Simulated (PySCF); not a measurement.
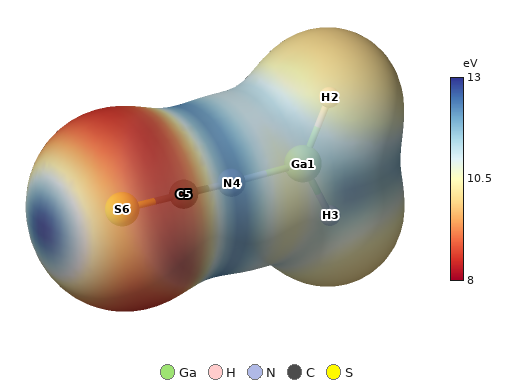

*GaH2(NCS) (CH$_{2}$GaNS). Average local ionisation energy on the surface of electron density 0.001 a.u.*

Method: PBE0/def2-TZVP; geometry: GFN2-xTB; program: PySCF. No frequency check shows the geometry to be a minimum. GFN2-xTB bond lengths at metals and heavier atoms can be off by up to 0.1 Å and shapes distorted, which carries into these values.

Input

```python
import numpy as np
from pyscf import gto, scf, dft
from pyscf.scf import atom_ks, atom_hf
from scipy.linalg import block_diag

def solve(mol, dm0=None, hcore=None):
    mf = (dft.UKS if mol.spin else dft.RKS)(mol, xc='pbe0')
    mf.grids.level = 3
    mf = mf.density_fit(auxbasis='def2-universal-jkfit')
    mf.conv_tol, mf.max_cycle = 1e-8, 80
    if hcore is not None:
        mf.get_hcore = lambda *args: hcore
    mf.kernel(dm0)
    if not mf.converged:
        mf = mf.newton().run(mf.mo_coeff, mf.mo_occ, max_cycle=30)
    assert mf.converged, 'SCF not converged'
    return mf

mol = gto.M(atom='''
Ga    -1.65861    -0.00153    -0.00207
H     -2.33638    -1.38966    -0.01335
H     -2.35182     1.37915    -0.01491
N      0.16699     0.01093     0.01942
C      1.36917     0.00428     0.00736
S      2.92008    -0.00278    -0.00548
''', basis='def2-tzvp', charge=0, spin=0, verbose=4)
mf = solve(mol)
mf.analyze()
# spherically averaged free atoms, for the promolecule
atm = atom_ks.get_atm_nrks(mol, xc='pbe0')
pro = block_diag(*[(atm[a[0]][2] * atm[a[0]][3]) @ atm[a[0]][2].T for a in mol._atom])
np.savez('result.npz', e=mf.e_tot, c=mf.mo_coeff, occ=mf.mo_occ, eps=mf.mo_energy, pro=pro, dip=mf.dip_moment(verbose=0), s2=mf.spin_square()[0])
```

Launched as:

```sh
OMP_NUM_THREADS=1 python input.py
```

The run took 19 s on 1 thread of Arm Neoverse V2 (shared host), peak memory 0.59 GiB.

Partitions, critical points and surface values were worked out afterwards from this run's density.

Where are the most loosely bound electrons on this surface?

Answer. The lowest value is 8.5 eV, 2.2 Å from S6, and at like points elsewhere. Further minima include 9.9 eV, 1.5 Å from H3, and at like points elsewhere; 10.6 eV, off the molecular plane, over N4 (2.0 Å). For comparison, the highest occupied orbital lies at −7.2 eV.
